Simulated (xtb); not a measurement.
# GeNH2F (SMILES [NH2][Ge][F]): a chain of runs, part 3 of 3

xtb 6.7.1. The steps go on from the part before.

### Step 4. C2H5FGeNSn: a structure relaxation at GFN1-xTB (run 3)

The input, geom.xyz:

```xyz
11

N     -0.48772     0.36232    -0.19644
Ge     0.42408    -0.29048     1.22546
F      1.58828    -1.18918     0.24376
H     -1.29012     0.96732    -0.12234
H     -0.23452     0.15002    -1.15044
C     -2.96910    -0.65116     2.94541
C     -3.48492    -0.17023     3.92755
Sn    -4.29351     0.83874     5.55783
H     -2.52214    -1.09481     2.08497
H     -5.99759     0.66657     5.48698
H     -3.64450     0.13778     6.98125
```

On the command line:

```
$ xtb --opt tight --gfn1 --uhf 1 -- geom.xyz | tee xtb.out
```

Log:

```text
* xtb version 6.7.1
   ID    Z sym.   atoms
    1    7 N      1
    2   32 Ge     2
    3    9 F      3
    4    1 H      4, 5, 9-11
    5    6 C      6, 7
    6   50 Sn     8

           -------------------------------------------------
          |                Calculation Setup                |
           -------------------------------------------------

          program call               : xtb --opt tight --gfn1 --uhf 1 -- geom.xyz
          coordinate file            : geom.xyz
          omp threads                :                     1

molecular fragmentation (1/2 indicates fragments):
11111222222
# atoms in fragment 1/2:     5     6
 fragment masses (1/2) :      107.65      145.76
CMA distance (Bohr)    :  12.118
constraining FC (au)   :  0.0500
########################################################################
[WARNING] Please study the warnings concerning your input carefully
-1- prog_main_parseArguments: The use of '--gfn1' is discouraged, please use '--gfn 1' next time
########################################################################

           -------------------------------------------------
          |                 G F N 1 - x T B                 |
           -------------------------------------------------

      * Hamiltonian:
        H0-scaling (s, p, d)           1.850000    2.250000    2.000000
        zeta-weighting                 0.000000
      * Dispersion:
        s8                             2.400000
        a1                             0.630000
        a2                             5.000000
        s9                             0.000000
      * Repulsion:
        kExp                           1.500000
        rExp                           1.000000
      * Coulomb:
        alpha                          2.000000
        third order                    atomic
        anisotropic                    false
      * Halogen bond correction:
        rad-scale                      1.300000
        damping                        0.440000

          ...................................................
          :                      SETUP                      :
          :.................................................:
          :  # basis functions                  46          :
          :  # atomic orbitals                  44          :
          :  # shells                           24          :
          :  # electrons                        33          :
          :  # halogen bonds                     0          :
          :  max. iterations                   250          :
          :  Hamiltonian                  GFN1-xTB          :
          :  restarted?                      false          :
          :  GBSA solvation                  false          :
          :  PC potential                    false          :
          :  electronic temp.          300.0000000     K    :
          :  accuracy                    1.0000000          :
          :  -> integral cutoff          0.2500000E+02      :
          :  -> integral neglect         0.1000000E-07      :
          :  -> SCF convergence          0.1000000E-05 Eh   :
          :  -> wf. convergence          0.2000000E-04 e    :
          :  Broyden damping             0.4000000          :
          :  net charge                          0          :
          :  unpaired electrons                  1          :
          ...................................................

 iter      E             dE          RMSdq      gap      omega  full diag
   1    -19.2424923 -0.192425E+02  0.643E+00    2.88       0.0  T
   2    -19.4072946 -0.164802E+00  0.507E+00    1.48       1.0  T
   3    -19.4711904 -0.638958E-01  0.280E+00    1.82       1.0  T
[... 9 lines of this table left out ...]
  13    -19.4741945 -0.145810E-09  0.450E-06    2.72    6699.6  T

   *** convergence criteria satisfied after 13 iterations ***

         #    Occupation            Energy/Eh            Energy/eV
      -------------------------------------------------------------
         1        2.0000           -0.9245575             -25.1585
       ...           ...                  ...                  ...
        11        2.0000           -0.4719907             -12.8435
        12        2.0000           -0.4635024             -12.6125
        13        2.0000           -0.4618228             -12.5668
[... 8 lines of this table left out ...]
        22                         -0.1559090              -4.2425
       ...                                ...                  ...
        44                          1.2881821              35.0532
      -------------------------------------------------------------
                  HL-Gap            0.0998516 Eh            2.7171 eV
             Fermi-level           -0.3496256 Eh           -9.5138 eV

 SCC (total)                   0 d,  0 h,  0 min,  0.009 sec
 SCC setup                      ...        0 min,  0.000 sec (  0.783%)
 Dispersion                     ...        0 min,  0.000 sec (  0.365%)
 classical contributions        ...        0 min,  0.000 sec (  0.171%)
 integral evaluation            ...        0 min,  0.002 sec ( 22.143%)
 iterations                     ...        0 min,  0.003 sec ( 34.241%)
 molecular gradient             ...        0 min,  0.004 sec ( 40.761%)
 printout                       ...        0 min,  0.000 sec (  1.450%)

[... 3 lines left out ...]
         :: total energy             -19.292019900608 Eh    ::
[... 39 lines left out ...]
          :   grad. convergence          0.8000000E-03 Eh/α :
[... 43 lines left out ...]
 * total energy  :   -19.2953496 Eh     change       -0.3329665E-02 Eh
[... 33 lines left out ...]
 * total energy  :   -19.2981680 Eh     change       -0.2182143E-03 Eh
[... 33 lines left out ...]
 * total energy  :   -19.2987056 Eh     change       -0.3128126E-03 Eh
[... 33 lines left out ...]
 * total energy  :   -19.2989803 Eh     change       -0.1402440E-03 Eh
[... 33 lines left out ...]
 * total energy  :   -19.2994697 Eh     change       -0.2850495E-03 Eh
[... 33 lines left out ...]
 * total energy  :   -19.3005865 Eh     change       -0.6169876E-03 Eh
[... 33 lines left out ...]
 * total energy  :   -19.3024691 Eh     change       -0.1120211E-02 Eh
[... 33 lines left out ...]
 * total energy  :   -19.3053059 Eh     change       -0.1393231E-02 Eh
[... 33 lines left out ...]
 * total energy  :   -19.3084239 Eh     change       -0.1743318E-02 Eh
[... 33 lines left out ...]
 * total energy  :   -19.3087359 Eh     change        0.1530788E-02 Eh
[... 44 lines left out ...]
 * total energy  :   -19.3118496 Eh     change       -0.5382420E-03 Eh
[... 33 lines left out ...]
 * total energy  :   -19.3123566 Eh     change       -0.1361753E-03 Eh
[... 33 lines left out ...]
 * total energy  :   -19.3128697 Eh     change       -0.1848978E-03 Eh
[... 33 lines left out ...]
 * total energy  :   -19.3132762 Eh     change       -0.1656238E-03 Eh
[... 33 lines left out ...]
 * total energy  :   -19.3134078 Eh     change       -0.3849053E-04 Eh
[... 33 lines left out ...]
 * total energy  :   -19.3135523 Eh     change       -0.6681722E-04 Eh
[... 33 lines left out ...]
 * total energy  :   -19.3137585 Eh     change       -0.1174661E-03 Eh
[... 33 lines left out ...]
 * total energy  :   -19.3140156 Eh     change       -0.1347202E-03 Eh
[... 33 lines left out ...]
 * total energy  :   -19.3144517 Eh     change       -0.2613633E-03 Eh
[... 33 lines left out ...]
 * total energy  :   -19.3152364 Eh     change       -0.3908297E-03 Eh
[... 33 lines left out ...]
 * total energy  :   -19.3159826 Eh     change       -0.5795849E-03 Eh
[... 44 lines left out ...]
 * total energy  :   -19.3165522 Eh     change       -0.5107041E-03 Eh
[... 33 lines left out ...]
 * total energy  :   -19.3169285 Eh     change       -0.2521578E-03 Eh
[... 33 lines left out ...]
 * total energy  :   -19.3173389 Eh     change       -0.1820581E-03 Eh
[... 33 lines left out ...]
 * total energy  :   -19.3178435 Eh     change       -0.2257867E-03 Eh
[... 33 lines left out ...]
 * total energy  :   -19.3180835 Eh     change       -0.6958593E-04 Eh
[... 33 lines left out ...]
 * total energy  :   -19.3181966 Eh     change       -0.3669340E-04 Eh
[... 33 lines left out ...]
 * total energy  :   -19.3182432 Eh     change       -0.1742875E-04 Eh
[... 33 lines left out ...]
 * total energy  :   -19.3182707 Eh     change       -0.1256697E-04 Eh
[... 35 lines left out ...]
 * total energy  :   -19.3182959 Eh     change       -0.1314797E-04 Eh
[... 35 lines left out ...]
 * total energy  :   -19.3183228 Eh     change       -0.1030873E-04 Eh
[... 35 lines left out ...]
 * total energy  :   -19.3183370 Eh     change       -0.6729813E-05 Eh
[... 37 lines left out ...]
 * total energy  :   -19.3183524 Eh     change       -0.8588583E-05 Eh
[... 48 lines left out ...]
 * total energy  :   -19.3183683 Eh     change       -0.5359788E-05 Eh
[... 37 lines left out ...]
 * total energy  :   -19.3183817 Eh     change       -0.8295063E-05 Eh
[... 37 lines left out ...]
 * total energy  :   -19.3183937 Eh     change       -0.8893791E-05 Eh
[... 35 lines left out ...]
 * total energy  :   -19.3184064 Eh     change       -0.5871219E-05 Eh
[... 35 lines left out ...]
 * total energy  :   -19.3184140 Eh     change       -0.3672761E-05 Eh
[... 36 lines left out ...]
 * total energy  :   -19.3184196 Eh     change       -0.2670563E-05 Eh
[... 35 lines left out ...]
 * total energy  :   -19.3184252 Eh     change       -0.2600523E-05 Eh
[... 36 lines left out ...]
 * total energy  :   -19.3184278 Eh     change       -0.9253851E-06 Eh
[... 7 lines left out ...]
 total energy gain   :        -0.0264079 Eh      -16.5712 kcal/mol
[... 57 lines left out ...]
          |                Final Singlepoint                |
[... 20 lines left out ...]
          :  -> wf. convergence          0.2000000E-04 e    :
[... 5 lines left out ...]
 iter      E             dE          RMSdq      gap      omega  full diag
   1    -19.4698146 -0.194698E+02  0.297E-05    2.13       0.0  T
   2    -19.4698146  0.100265E-09  0.507E-05    2.13     594.4  T
   3    -19.4698146 -0.123798E-09  0.106E-05    2.13    2844.5  T

   *** convergence criteria satisfied after 3 iterations ***

         #    Occupation            Energy/Eh            Energy/eV
      -------------------------------------------------------------
         1        2.0000           -0.8957826             -24.3755
       ...           ...                  ...                  ...
        11        2.0000           -0.4792144             -13.0401
        12        2.0000           -0.4699214             -12.7872
        13        2.0000           -0.4551652             -12.3857
[... 8 lines of this table left out ...]
        22                         -0.1585311              -4.3139
       ...                                ...                  ...
        44                          1.0707329              29.1361
      -------------------------------------------------------------
                  HL-Gap            0.0782328 Eh            2.1288 eV
             Fermi-level           -0.3667351 Eh           -9.9794 eV

 SCC (total)                   0 d,  0 h,  0 min,  0.007 sec
 SCC setup                      ...        0 min,  0.000 sec (  0.611%)
 Dispersion                     ...        0 min,  0.000 sec (  0.282%)
 classical contributions        ...        0 min,  0.000 sec (  0.106%)
 integral evaluation            ...        0 min,  0.002 sec ( 31.106%)
 iterations                     ...        0 min,  0.001 sec (  9.352%)
 molecular gradient             ...        0 min,  0.004 sec ( 57.121%)
 printout                       ...        0 min,  0.000 sec (  1.341%)

         :::::::::::::::::::::::::::::::::::::::::::::::::::::
         ::                     SUMMARY                     ::
         :::::::::::::::::::::::::::::::::::::::::::::::::::::
         :: total energy             -19.318427807340 Eh    ::
         :: gradient norm              0.000158877670 Eh/a0 ::
         :: HOMO-LUMO gap              2.128822171903 eV    ::
         ::.................................................::
         :: SCC energy               -19.469814563588 Eh    ::
         :: -> electrostatic           0.051833716467 Eh    ::
         :: repulsion energy           0.156111596747 Eh    ::
         :: dispersion energy         -0.004724840499 Eh    ::
         :: halogen bond corr.         0.000000000000 Eh    ::
         :: add. restraining           0.000000000000 Eh    ::
         :: total charge              -0.000000000000 e     ::
         :::::::::::::::::::::::::::::::::::::::::::::::::::::

           -------------------------------------------------
          |                Property Printout                |
           -------------------------------------------------

    * Orbital Energies and Occupations

         #    Occupation            Energy/Eh            Energy/eV
      -------------------------------------------------------------
         1        2.0000           -0.8957826             -24.3755
       ...           ...                  ...                  ...
         5        2.0000           -0.5879426             -15.9987
         6        2.0000           -0.5704486             -15.5227
         7        2.0000           -0.5585599             -15.1992
[... 20 lines of this table left out ...]
        28                         -0.0529181              -1.4400
       ...                                ...                  ...
        44                          1.0707329              29.1361
      -------------------------------------------------------------
                  HL-Gap            0.0782328 Eh            2.1288 eV
             Fermi-level           -0.3667351 Eh           -9.9794 eV

  Mulliken/CM5 charges         n(s)   n(p)   n(d)
     1N    -0.44867 -0.88317   1.520  3.929  0.000
     2Ge    0.52499  0.56427   1.576  1.509  0.390
     3F    -0.35969 -0.36738   1.844  5.515  0.000
[... 7 lines of this table left out ...]
    11H    -0.05363 -0.01117   1.054  0.000  0.000

Wiberg/Mayer (AO) data.
largest (>0.10) Wiberg bond orders for each atom

 ---------------------------------------------------------------------------
     #   Z sym  total        # sym  WBO       # sym  WBO       # sym  WBO
 ---------------------------------------------------------------------------
     1   7 N    3.198 --     2 Ge   1.131     4 H    0.944     5 H    0.935
     2  32 Ge   3.235 --     1 N    1.131     3 F    0.987     6 C    0.601
                             7 C    0.265
     3   9 F    1.073 --     2 Ge   0.987
     4   1 H    0.983 --     1 N    0.944
     5   1 H    0.965 --     1 N    0.935
[... 5 lines of this table left out ...]
    11   1 H    0.991 --     8 Sn   0.803
 ---------------------------------------------------------------------------

Topologies differ in total number of bonds
Writing topology from bond orders to xtbtopo.mol

 dipole moment from electron density (au)
     X       Y       Z
   0.9878   1.5207  -0.6751  total (Debye):    4.918

           -------------------------------------------------
          |                Geometry Summary                 |
           -------------------------------------------------

      molecular mass/u    :      253.4039447
   center of mass at/Å    :       -2.1798114       0.3845870       2.7312628
  moments of inertia/u·Å² :        0.1302581E+03   0.9835878E+03   0.1056317E+04
rotational constants/cm⁻¹ :        0.1294171E+00   0.1713892E-01   0.1595888E-01

 * 5 selected distances

     #   Z          #   Z                                           value/Å
     1   7 N        2  32 Ge                                      1.8500553 (max)
     1   7 N        4   1 H                                       1.0070681 (min)
     1   7 N        5   1 H                                       1.0078803
     6   6 C        7   6 C                                       1.2535161
     6   6 C        9   1 H                                       1.0725934

 * 4 distinct bonds (by element types)

   Z      Z             #   av. dist./Å        max./Å        min./Å
   1 H    6 C           1     1.0725934     1.0725934     1.0725934
   6 C    6 C           1     1.2535161     1.2535161     1.2535161
   1 H    7 N           2     1.0074742     1.0078803     1.0070681
   7 N   32 Ge          1     1.8500553     1.8500553     1.8500553

optimized geometry written to: xtbopt.xyz

           -------------------------------------------------
          | TOTAL ENERGY              -19.318427807340 Eh   |
          | GRADIENT NORM               0.000158877670 Eh/α |
          | HOMO-LUMO GAP               2.128822171903 eV   |
           -------------------------------------------------

------------------------------------------------------------------------
------------------------------------------------------------------------
 total:
 * wall-time:     0 d,  0 h,  0 min,  0.660 sec
 *  cpu-time:     0 d,  0 h,  0 min,  0.660 sec
 * ratio c/w:     1.000 speedup
 SCF:
 * wall-time:     0 d,  0 h,  0 min,  0.009 sec
 *  cpu-time:     0 d,  0 h,  0 min,  0.009 sec
 * ratio c/w:     1.000 speedup
 ANC optimizer:
 * wall-time:     0 d,  0 h,  0 min,  0.646 sec
 *  cpu-time:     0 d,  0 h,  0 min,  0.646 sec
 * ratio c/w:     1.000 speedup
```

Standard error:

```text
normal termination of xtb
```

It also wrote xtbopt.xyz:

```text
11
 energy: -19.318427807340 gnorm: 0.000158877670 xtb: 6.7.1
N           -1.74738871702733        0.48616488014256        0.72331161891046
Ge          -0.42926589470193        0.12053642484685        1.96893272886128
F            0.35006402030701       -1.16872412430179        1.00427876428449
H           -2.39026027688957        1.21898824791669        0.97604075803776
H           -1.34268833452735        0.69018465044905       -0.17691943503620
C           -1.27273873067508       -1.08656828677541        3.41943791747960
C           -2.40663845173712       -0.63164481304574        3.69982781320838
Sn          -3.75214563631067        1.04254545055373        3.55217607839659
H           -0.61943106926818       -1.91935471491086        3.59296651327801
H           -5.08037831751915        0.04974553162992        2.99069553541931
H           -4.22088859165521        0.92501675348876        5.23324170716478
```

Run time: 0.68 s. Hardware: 1 thread of Intel Xeon 6975P-C (Granite Rapids), shared host.

The path in brief:

```
step  energy from the first frame kept (eV)
   0                                 0.0000
   4                                -0.1734
   8                                -0.1950
  12                                -0.2539
  16                                -0.3989
  20                                -0.5249
  24                                -0.5623
  28                                -0.5809
  32                                -0.5883
  36                                -0.6033
  40                                -0.6363
  44                                -0.6709
  48                                -0.6966
  52                                -0.7113
  56                                -0.7140
  60                                -0.7155
  64                                -0.7163
  68                                -0.7171
  72                                -0.7179
  76                                -0.7183
  80                                -0.7186
  81                                -0.7186
```

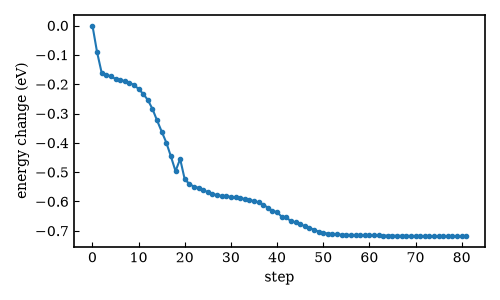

Energy along the run.

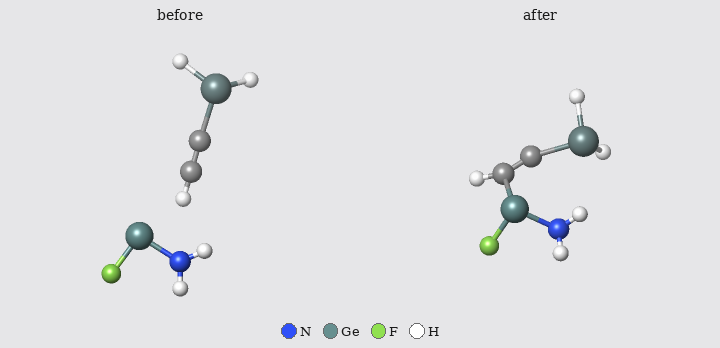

Before and after, at one scale.

After the run. Bond lengths: N1–Ge2 1.850 Å, Ge2–F3 1.789 Å, Ge2–C6 2.067 Å, C6–C7 1.254 Å, C7–Sn8 2.153 Å, N1–H4 1.007 Å, N1–H5 1.008 Å, C6–H9 1.073 Å, Sn8–H10 1.751 Å, Sn8–H11 1.749 Å. Some angles: N1–Ge2–F3 95.1°, N1–Ge2–C6 107.3°, F3–Ge2–C6 97.8°, Ge2–C6–C7 108.3°, C6–C7–Sn8 146.3°, Ge2–N1–H4 115.4°, Ge2–N1–H5 110.8°, Ge2–C6–H9 108.6°, C7–C6–H9 142.8°, C7–Sn8–H10 93.2°.

### Step 5. Summary of results

The summary covers parts 1 to 3.

| quantity | value |
| --- | --- |
| run 1, GFN1-xTB: total energy at the end | -11.10487 Eh |
| run 1, GFN1-xTB: dipole moment | 3.47 D |
| run 1, GFN1-xTB: HOMO energy | -10.86 eV |
| run 1, GFN1-xTB: LUMO energy | -7.38 eV |
| run 1, GFN1-xTB: HOMO–LUMO gap | 3.48 eV |
| run 1, GFN1-xTB: dispersion energy | -2.56 kJ/mol |
| C2H3Sn: total energy at the end | -8.19045 Eh |
| C2H3Sn: dipole moment | 1.18 D |
| C2H3Sn: HOMO energy (partly filled) | -10.55 eV |
| C2H3Sn: LUMO energy | -6.08 eV |
| C2H3Sn: dispersion energy | -4.04 kJ/mol |
| C2H5FGeNSn: total energy at the end | -19.31843 Eh |
| C2H5FGeNSn: dipole moment | 4.92 D |
| C2H5FGeNSn: HOMO energy (partly filled) | -10.34 eV |
| C2H5FGeNSn: LUMO energy | -8.21 eV |
| C2H5FGeNSn: dispersion energy | -12.41 kJ/mol |

What this shows: The optimisation (run 1, GFN1-xTB) took 6 steps and changed the energy by -0.013 eV. The optimisation (C2H3Sn) took 8 steps and changed the energy by -0.150 eV. Mulliken charges (C2H3Sn) run from -0.08 on C2 to +0.09 on Sn3. The optimisation (C2H5FGeNSn) took 82 steps and changed the energy by -0.719 eV.
